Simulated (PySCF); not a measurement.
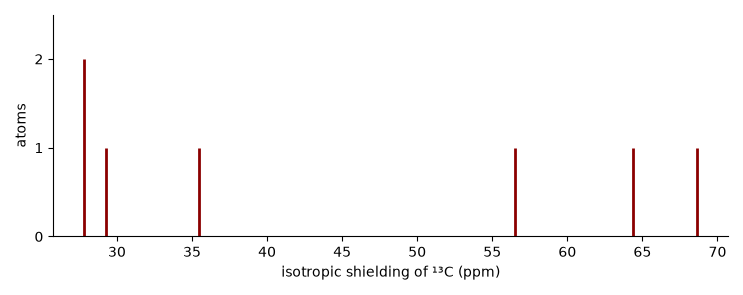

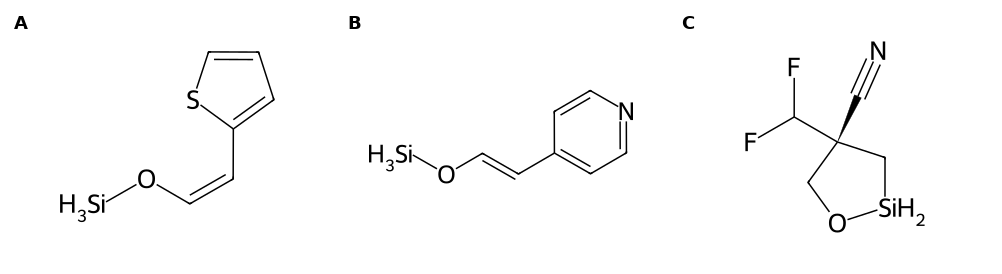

The sticks are computed shieldings of one of the molecules, for one fixed geometry (PBE0-D3(BJ)/def2-SVP) with near-equal lines merged to their mean. Low shielding means a high chemical shift. Method: GIAO PBE0/pcSseg-1 NMR shielding, non-relativistic, IEF-PCM dichloromethane (PySCF 2.14.0).

Question: Which molecule gives this pattern?

Answer: B, `[SiH3]O/C=C/c1ccncc1`. Its 7 C atoms give lines at 27.8 (2 atoms), 29.3, 35.5, 56.5, 64.4, 68.7 ppm.

Cost: 3 timed runs behind this (PBE0/pcSseg-1 NMR shielding; inputs of 17 to 19 atoms) needed 43 to 47 s of wall time each, on one thread of Arm Neoverse V1. The hosts were shared with other jobs, which can slow a run.
